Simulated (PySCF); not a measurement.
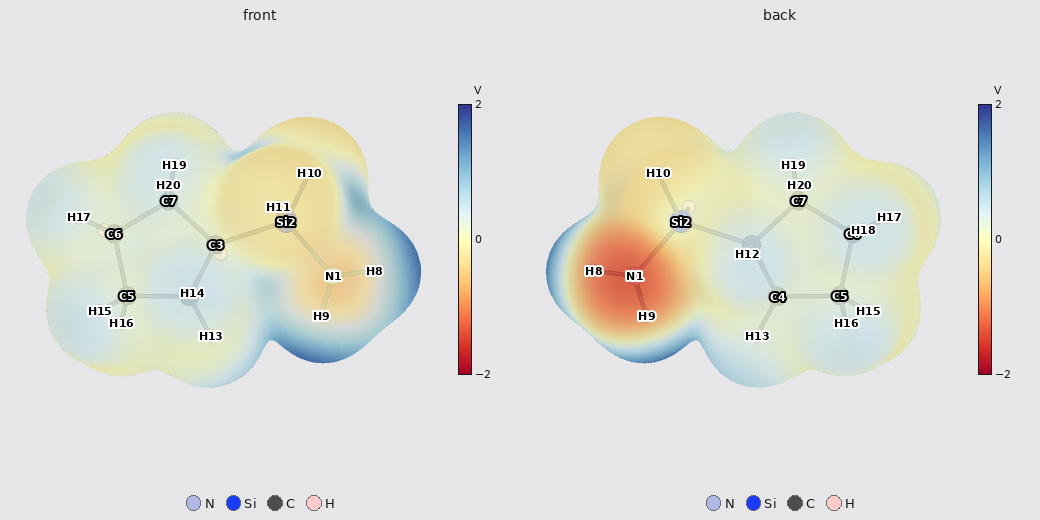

C₅H₁₃NSi. The electrostatic potential painted on the density surface at 0.002 e/bohr³, seen from the front and from behind; red is negative and blue positive.

Geometry: GFN2-xTB.

Method: wB97X-D/def2-SVPD, SCF density, gas phase in PySCF 2.14.0.

```yaml
atoms:
  - { symbol: N, position_ang: [3.0385, -0.5433, -0.1895] }
  - { symbol: Si, position_ang: [1.8706, 0.5787, -0.7789] }
  - { symbol: C, position_ang: [0.1724, -0.1771, -0.4001] }
  - { symbol: C, position_ang: [-0.1473, -0.3461, 1.0857] }
  - { symbol: C, position_ang: [-1.6674, -0.5566, 1.1333] }
  - { symbol: C, position_ang: [-2.2189, 0.0706, -0.1612] }
  - { symbol: C, position_ang: [-1.0040, 0.6711, -0.8773] }
  - { symbol: H, position_ang: [4.0134, -0.3526, -0.3524] }
  - { symbol: H, position_ang: [2.9193, -0.9345, 0.7311] }
  - { symbol: H, position_ang: [2.1160, 0.6716, -2.2190] }
  - { symbol: H, position_ang: [1.9282, 1.9258, -0.1817] }
  - { symbol: H, position_ang: [0.0938, -1.1602, -0.8754] }
  - { symbol: H, position_ang: [0.3936, -1.1782, 1.5365] }
  - { symbol: H, position_ang: [0.1189, 0.5646, 1.6273] }
  - { symbol: H, position_ang: [-2.1025, -0.0978, 2.0210] }
  - { symbol: H, position_ang: [-1.8995, -1.6217, 1.1652] }
  - { symbol: H, position_ang: [-2.9768, 0.8259, 0.0445] }
  - { symbol: H, position_ang: [-2.6778, -0.6968, -0.7859] }
  - { symbol: H, position_ang: [-1.1143, 0.6593, -1.9610] }
  - { symbol: H, position_ang: [-0.8616, 1.7077, -0.5651] }
```

### Where is the surface potential most negative and most positive?

The most negative region (about −1.4 V) lies over N1, the most positive (about +1.5 V) over H8 and H9. N1 is a likely acceptor of a hydrogen bond.

Timing: the TDDFT wB97X-D/def2-SVPD run behind this (20 atoms in its input) took 59 s on one thread of Arm Neoverse V2, with a peak memory of 1.1 GiB. The host was shared with other jobs, which can slow a run.
